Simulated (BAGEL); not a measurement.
# A workflow on C3H7B (SMILES C=CBC)

Wanted: the energy (HF/6-31G*), then the energy (NEVPT2(2,2)/6-31G*), then a single-point energy (CASPT2(2,2)/6-31G*) of C3H7B. 

The calculation is run with BAGEL 1.2.2.

2 further runs of the same task are left out: 2 set aside as unsound or not needed.

### Step 1. The structure to begin with

C3H7B has 11 atoms, charge 0, and is taken as a singlet. SMILES: `C=CBC`. One bond was lengthened or shortened from a relaxed shape.

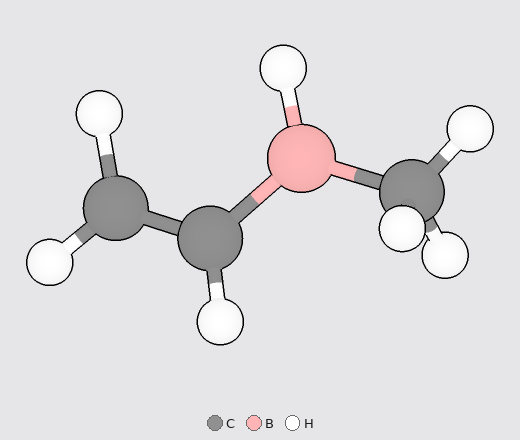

Viewed from a chosen angle; carbon grey, boron pink, hydrogen white.

### Step 2. The energy at HF/6-31G(d) (density fitting with svp-jkfit, spherical functions) (run 1)

hf.json reads:

```json
{ "bagel": [

{
  "title": "molecule",
  "basis": "6-31gs.json",
  "df_basis": "svp-jkfit",
  "angstrom": true,
  "geometry": [
    { "atom": "C", "xyz": [   -1.861501,    0.292433,    0.855490 ] },
    { "atom": "C", "xyz": [   -0.993101,   -0.229067,   -0.017010 ] },
    { "atom": "B", "xyz": [    0.506499,    0.135233,    0.033990 ] },
    { "atom": "C", "xyz": [    1.536699,   -0.473267,   -0.967610 ] },
    { "atom": "H", "xyz": [   -2.922001,    0.054033,    0.850190 ] },
    { "atom": "H", "xyz": [   -1.475800,    1.092700,    1.734300 ] },
    { "atom": "H", "xyz": [   -1.381401,   -0.923167,   -0.763110 ] },
    { "atom": "H", "xyz": [    0.844199,    0.913233,    0.887190 ] },
    { "atom": "H", "xyz": [    1.229599,   -0.248667,   -1.997510 ] },
    { "atom": "H", "xyz": [    2.567799,   -0.145067,   -0.836810 ] },
    { "atom": "H", "xyz": [    1.511399,   -1.569167,   -0.904810 ] }
  ]
},
{ "title": "hf" },
{ "title": "print", "file": "orbitals.molden", "orbitals": true }

]}
```

The basis set 6-31G* is read from a file made from the Basis Set Exchange's data (not shown).

Run with:

```
$ BAGEL_NUM_THREADS=1 BAGEL hf.json > hf.out
```

The log of the run:

```text
* using 1 threads per process

  ===============================================================
  ===============================================================

  *** Geometry ***

  { "atom" : "C", "xyz" : [     -3.517727,      0.552618,      1.616642 ] },
  { "atom" : "C", "xyz" : [     -1.876689,     -0.432874,     -0.032144 ] },
  { "atom" : "B", "xyz" : [      0.957144,      0.255553,      0.064232 ] },
  { "atom" : "C", "xyz" : [      2.903940,     -0.894345,     -1.828518 ] },
  { "atom" : "H", "xyz" : [     -5.521782,      0.102108,      1.606626 ] },
  { "atom" : "H", "xyz" : [     -2.788858,      2.064904,      3.277352 ] },
  { "atom" : "H", "xyz" : [     -2.610470,     -1.744533,     -1.442069 ] },
  { "atom" : "H", "xyz" : [      1.595305,      1.725760,      1.676546 ] },
  { "atom" : "H", "xyz" : [      2.323605,     -0.469913,     -3.774747 ] },
  { "atom" : "H", "xyz" : [      4.852437,     -0.274137,     -1.581342 ] },
  { "atom" : "H", "xyz" : [      2.856130,     -2.965296,     -1.709843 ] },

  Number of auxiliary basis functions:      426

  Since a DF basis is specified, we compute 2- and 3-index integrals:
    o Being stored without compression. Storage requirement is 0.017 GB

  Number of basis functions:       70
  Number of electrons      :       30

    * METHOD: MOLECULE                             0.16

  *** RHF ***

  === Nuclear Repulsion ===
    98.1800413494

      * DIIS with orbital gradients will be used.

  === RHF iteration (6-31gs.json) ===
      0       -142.20333492          0.01696916           0.03
      1       -142.30774754          0.00596814           0.03
      2       -142.32100224          0.00185079           0.03
      3       -142.32241328          0.00047650           0.03
      4       -142.32249460          0.00008549           0.03
      5       -142.32250056          0.00002598           0.03
      6       -142.32250105          0.00001038           0.03
      7       -142.32250115          0.00000370           0.03
      8       -142.32250116          0.00000073           0.03
      9       -142.32250116          0.00000019           0.03
     10       -142.32250116          0.00000009           0.03
     11       -142.32250116          0.00000002           0.03
     12       -142.32250116          0.00000001           0.03
    * SCF iteration converged.

    * Permanent dipole moment:
           (    0.298509,     0.099676,     0.039307) a.u.

    * METHOD: HF                                   0.48

    * METHOD: PRINT                                0.01

  ===============================================================
```

Wall time 0.99 s (1 thread of Intel Xeon 6975P-C (Granite Rapids), shared host); peak memory 0.14 GiB.

### Step 3. A single-point energy at NEVPT2(2,2)/6-31G(d) (density fitting with svp-jkfit, spherical functions) (run 2)

job.json reads:

```json
{ "bagel": [

{
  "title": "molecule",
  "basis": "6-31gs.json",
  "df_basis": "svp-jkfit",
  "angstrom": true,
  "geometry": [
    { "atom": "C", "xyz": [      -1.861501,       0.292433,       0.855490 ] },
    { "atom": "C", "xyz": [      -0.993101,      -0.229067,      -0.017010 ] },
    { "atom": "B", "xyz": [       0.506499,       0.135233,       0.033990 ] },
    { "atom": "C", "xyz": [       1.536699,      -0.473267,      -0.967610 ] },
    { "atom": "H", "xyz": [      -2.922001,       0.054033,       0.850190 ] },
    { "atom": "H", "xyz": [      -1.475800,       1.092700,       1.734300 ] },
    { "atom": "H", "xyz": [      -1.381401,      -0.923167,      -0.763110 ] },
    { "atom": "H", "xyz": [       0.844199,       0.913233,       0.887190 ] },
    { "atom": "H", "xyz": [       1.229599,      -0.248667,      -1.997510 ] },
    { "atom": "H", "xyz": [       2.567799,      -0.145067,      -0.836810 ] },
    { "atom": "H", "xyz": [       1.511399,      -1.569167,      -0.904810 ] }
  ]
},

{
  "title": "hf"
},

{
  "title": "nevpt2",
  "nstate": 1,
  "nact": 2,
  "nclosed": 14,
  "nspin": 0,
  "active": [12, 18],
  "maxiter": 200,
  "natocc": true,
  "ncore": 4
},

{
  "title": "print",
  "file": "orbitals.molden",
  "orbitals": true
}

]}
```

The basis set 6-31G* is read from a file made from the Basis Set Exchange's data (not shown).

Run with:

```
$ BAGEL_NUM_THREADS=1 BAGEL job.json > job.out
```

The log of the run:

```text
* using 1 threads per process

  ===============================================================
  ===============================================================

  *** Geometry ***

  { "atom" : "C", "xyz" : [     -3.517727,      0.552618,      1.616642 ] },
  { "atom" : "C", "xyz" : [     -1.876689,     -0.432874,     -0.032144 ] },
  { "atom" : "B", "xyz" : [      0.957144,      0.255553,      0.064232 ] },
  { "atom" : "C", "xyz" : [      2.903940,     -0.894345,     -1.828518 ] },
  { "atom" : "H", "xyz" : [     -5.521782,      0.102108,      1.606626 ] },
  { "atom" : "H", "xyz" : [     -2.788858,      2.064904,      3.277352 ] },
  { "atom" : "H", "xyz" : [     -2.610470,     -1.744533,     -1.442069 ] },
  { "atom" : "H", "xyz" : [      1.595305,      1.725760,      1.676546 ] },
  { "atom" : "H", "xyz" : [      2.323605,     -0.469913,     -3.774747 ] },
  { "atom" : "H", "xyz" : [      4.852437,     -0.274137,     -1.581342 ] },
  { "atom" : "H", "xyz" : [      2.856130,     -2.965296,     -1.709843 ] },

  Number of auxiliary basis functions:      426

  Since a DF basis is specified, we compute 2- and 3-index integrals:
    o Being stored without compression. Storage requirement is 0.017 GB

  Number of basis functions:       70
  Number of electrons      :       30

    * METHOD: MOLECULE                             0.17

  *** RHF ***

  === Nuclear Repulsion ===
    98.1800413494

      * DIIS with orbital gradients will be used.

  === RHF iteration (6-31gs.json) ===
      0       -142.20333492          0.01696916           0.03
      1       -142.30774754          0.00596814           0.03
      2       -142.32100224          0.00185079           0.03
      3       -142.32241328          0.00047650           0.03
      4       -142.32249460          0.00008549           0.03
      5       -142.32250056          0.00002598           0.03
      6       -142.32250105          0.00001038           0.03
      7       -142.32250115          0.00000370           0.03
      8       -142.32250116          0.00000073           0.03
      9       -142.32250116          0.00000019           0.03
     10       -142.32250116          0.00000009           0.03
     11       -142.32250116          0.00000002           0.03
     12       -142.32250116          0.00000001           0.03
    * SCF iteration converged.

    * Permanent dipole moment:
           (    0.298509,     0.099676,     0.039307) a.u.

    * METHOD: HF                                   0.52

    * freezing 4 orbitals
  ---------------------------
      CASSCF calculation
  ---------------------------

    ==== Active orbitals : =====
         Orbital 12
         Orbital 18
    ============================

    * nstate   :      1
    * nclosed  :     14
    * nact     :      2
    * nvirt    :     54
  === CASSCF iteration (6-31gs.json) ===

    * Using the second-order algorithm

      0  0      -142.32298692     1.40e-04      0.01

      1  0      -142.33889683     1.48e-03      0.11

      2  0      -142.34301975     2.39e-04      0.15

      3  0      -142.34313521     5.00e-05      0.13

      4  0      -142.34313695     9.15e-06      0.12

      5  0      -142.34313698     1.86e-06      0.13

      6  0      -142.34313698     4.27e-07      0.16

      7  0      -142.34313698     1.05e-07      0.16

      8  0      -142.34313698     2.64e-08      0.14

      9  0      -142.34313698     6.69e-09      0.14

    * Second-order optimization converged. *

     guess   0:   closed 1.                   open ..

  === FCI iteration ===

      0  0      -142.32221815     8.67e-02      0.00
      1  0      -142.34313480     6.93e-04      0.00
      2  0 *    -142.34313698     1.05e-15      0.00

     * ci vector, state   0, <S^2> = 0.0000
       2.     0.9927938243
       .2    -0.1198349804

  === DF-NEVPT2 calculation ===

    * 3-index integral transformation done
    * assembly done

      NEVPT2 correlation energy:   -0.4335863351      0.12

          (+0)     -0.3882634613
          (+0)'    -0.0144901940
          (+1)     -0.0047804109
          (+1)'    -0.0000000000
          (+2)     -0.0001689620
          (-1)     -0.0209128188
          (-1)'     0.0000000000
          (-2)     -0.0049704881

      NEVPT2 total energy:       -142.7767233173

    * METHOD: NEVPT2                               1.51

    * METHOD: PRINT                                0.01

  ===============================================================
```

Wall time 2.5 s (1 thread of Intel Xeon 6975P-C (Granite Rapids), shared host); peak memory 0.14 GiB.

### Step 4. The energy at CASPT2(2,2)/6-31G(d) (density fitting with svp-jkfit, spherical functions) (run 3)

calc.json reads:

```json
{ "bagel": [

{
  "title": "molecule",
  "basis": "6-31gs.json",
  "df_basis": "svp-jkfit",
  "angstrom": "true",
  "geometry": [
    { "atom": "C", "xyz": [   -1.861501,    0.292433,    0.855490 ] },
    { "atom": "C", "xyz": [   -0.993101,   -0.229067,   -0.017010 ] },
    { "atom": "B", "xyz": [    0.506499,    0.135233,    0.033990 ] },
    { "atom": "C", "xyz": [    1.536699,   -0.473267,   -0.967610 ] },
    { "atom": "H", "xyz": [   -2.922001,    0.054033,    0.850190 ] },
    { "atom": "H", "xyz": [   -1.475800,    1.092700,    1.734300 ] },
    { "atom": "H", "xyz": [   -1.381401,   -0.923167,   -0.763110 ] },
    { "atom": "H", "xyz": [    0.844199,    0.913233,    0.887190 ] },
    { "atom": "H", "xyz": [    1.229599,   -0.248667,   -1.997510 ] },
    { "atom": "H", "xyz": [    2.567799,   -0.145067,   -0.836810 ] },
    { "atom": "H", "xyz": [    1.511399,   -1.569167,   -0.904810 ] }
  ]
},
{
  "title": "hf"
},
{
  "title": "casscf",
  "nstate": 1,
  "nact": 2,
  "nclosed": 14,
  "nspin": 0,
  "active": [12, 18],
  "maxiter": 200,
  "natocc": "true"
},
{
  "title": "print",
  "file": "orbitals.molden",
  "orbitals": "true"
},
{
  "title": "smith",
  "method": "caspt2",
  "ms": "true",
  "xms": "true",
  "sssr": "true",
  "shift": 0.2,
  "shift_imag": "true",
  "ncore": 4
}

]}
```

The basis set 6-31G* is read from a file made from the Basis Set Exchange's data (not shown).

Run with:

```
$ BAGEL_NUM_THREADS=1 BAGEL calc.json > calc.out
```

The log of the run:

```text
* using 1 threads per process

  ===============================================================
  ===============================================================

  *** Geometry ***

  { "atom" : "C", "xyz" : [     -3.517727,      0.552618,      1.616642 ] },
  { "atom" : "C", "xyz" : [     -1.876689,     -0.432874,     -0.032144 ] },
  { "atom" : "B", "xyz" : [      0.957144,      0.255553,      0.064232 ] },
  { "atom" : "C", "xyz" : [      2.903940,     -0.894345,     -1.828518 ] },
  { "atom" : "H", "xyz" : [     -5.521782,      0.102108,      1.606626 ] },
  { "atom" : "H", "xyz" : [     -2.788858,      2.064904,      3.277352 ] },
  { "atom" : "H", "xyz" : [     -2.610470,     -1.744533,     -1.442069 ] },
  { "atom" : "H", "xyz" : [      1.595305,      1.725760,      1.676546 ] },
  { "atom" : "H", "xyz" : [      2.323605,     -0.469913,     -3.774747 ] },
  { "atom" : "H", "xyz" : [      4.852437,     -0.274137,     -1.581342 ] },
  { "atom" : "H", "xyz" : [      2.856130,     -2.965296,     -1.709843 ] },

  Number of auxiliary basis functions:      426

  Since a DF basis is specified, we compute 2- and 3-index integrals:
    o Being stored without compression. Storage requirement is 0.017 GB

  Number of basis functions:       70
  Number of electrons      :       30

    * METHOD: MOLECULE                             0.12

  *** RHF ***

  === Nuclear Repulsion ===
    98.1800413494

      * DIIS with orbital gradients will be used.

  === RHF iteration (6-31gs.json) ===
      0       -142.20333492          0.01696916           0.02
      1       -142.30774754          0.00596814           0.02
      2       -142.32100224          0.00185079           0.02
      3       -142.32241328          0.00047650           0.02
      4       -142.32249460          0.00008549           0.02
      5       -142.32250056          0.00002598           0.02
      6       -142.32250105          0.00001038           0.02
      7       -142.32250115          0.00000370           0.02
      8       -142.32250116          0.00000073           0.02
      9       -142.32250116          0.00000019           0.02
     10       -142.32250116          0.00000009           0.02
     11       -142.32250116          0.00000002           0.02
     12       -142.32250116          0.00000001           0.02
    * SCF iteration converged.

    * Permanent dipole moment:
           (    0.298509,     0.099676,     0.039307) a.u.

    * METHOD: HF                                   0.38

  ---------------------------
      CASSCF calculation
  ---------------------------

    ==== Active orbitals : =====
         Orbital 12
         Orbital 18
    ============================

    * nstate   :      1
    * nclosed  :     14
    * nact     :      2
    * nvirt    :     54
  === CASSCF iteration (6-31gs.json) ===

    * Using the second-order algorithm

      0  0      -142.32298692     1.40e-04      0.01

      1  0      -142.33889683     1.48e-03      0.10

      2  0      -142.34301975     2.39e-04      0.12

      3  0      -142.34313521     5.00e-05      0.14

      4  0      -142.34313695     9.15e-06      0.13

      5  0      -142.34313698     1.86e-06      0.14

      6  0      -142.34313698     4.27e-07      0.12

      7  0      -142.34313698     1.05e-07      0.13

      8  0      -142.34313698     2.64e-08      0.10

      9  0      -142.34313698     6.69e-09      0.10

    * Second-order optimization converged. *

     guess   0:   closed 1.                   open ..

  === FCI iteration ===

      0  0      -142.32221815     8.67e-02      0.00
      1  0      -142.34313480     6.93e-04      0.00
      2  0 *    -142.34313698     1.05e-15      0.00

     * ci vector, state   0, <S^2> = 0.0000
       2.     0.9927938243
       .2    -0.1198349804

    * METHOD: CASSCF                               1.15

    * METHOD: PRINT                                0.01

  === SMITH program ===

    * freezing 4 orbitals

    * Approximate memory requirement for SMITH calulation per MPI process:
      o Storage requirement for T-amplitude, lambda, and residual is 0.01 GB
      o Storage requirement for MO integrals is 0.00 GB
    * Calculating and saving rdm4f

    * Zeroth order energy : state  0       -1.1235326589

    * CASPT2 iteration is performed using orthogonal basis

      -------------------------------------------  CASPT2 iteration  ---------------------------------------------------
       #      aibj      arbs      arbi      airj      risj      airs      arst      rist         Etot      error   time
      ------------------------------------------------------------------------------------------------------------------

       0  -0.38679  -0.00600  -0.02150  -0.00525  -0.00025  -0.01253  -0.00000  -0.00000   -0.4323074  0.0016301   0.04
       1  -0.38698  -0.00605  -0.02159  -0.00541  -0.00027  -0.01293  -0.00000  -0.00000   -0.4332333  0.0003101   0.04
       2  -0.38701  -0.00605  -0.02158  -0.00541  -0.00027  -0.01295  -0.00000  -0.00000   -0.4332746  0.0000636   0.04
       3  -0.38700  -0.00605  -0.02159  -0.00541  -0.00028  -0.01295  -0.00000  -0.00000   -0.4332759  0.0000145   0.04
       4  -0.38700  -0.00605  -0.02159  -0.00541  -0.00028  -0.01295   0.00000  -0.00000   -0.4332760  0.0000033   0.05
       5  -0.38700  -0.00605  -0.02159  -0.00541  -0.00028  -0.01295   0.00000   0.00000   -0.4332760  0.0000007   0.04

      ------------------------------------------------------------------------------------------------------------------

    * CASPT2 energy : state  0     -142.7790914240
        w/o shift correction       -142.7764129690
        reference weight              0.8641361176

    * METHOD: SMITH                                0.36

  ===============================================================
```

It took 2.4 s on 1 thread of Intel Xeon 6975P-C (Granite Rapids), shared host; peak memory 0.14 GiB.

### Step 5. What came out

| quantity | value |
| --- | --- |
| run 1, HF/6-31G*: total energy | -142.32250 Eh |
| run 1, HF/6-31G*: dipole moment | 0.81 D |
| run 1, HF/6-31G*: HOMO energy | -10.35 eV |
| run 1, HF/6-31G*: LUMO energy | 2.62 eV |
| run 1, HF/6-31G*: HOMO–LUMO gap | 12.96 eV |
| run 2, NEVPT2(2,2)/6-31G*: total energy | -142.77672 Eh |
| run 3, CASPT2(2,2)/6-31G*: total energy | -142.77909 Eh |
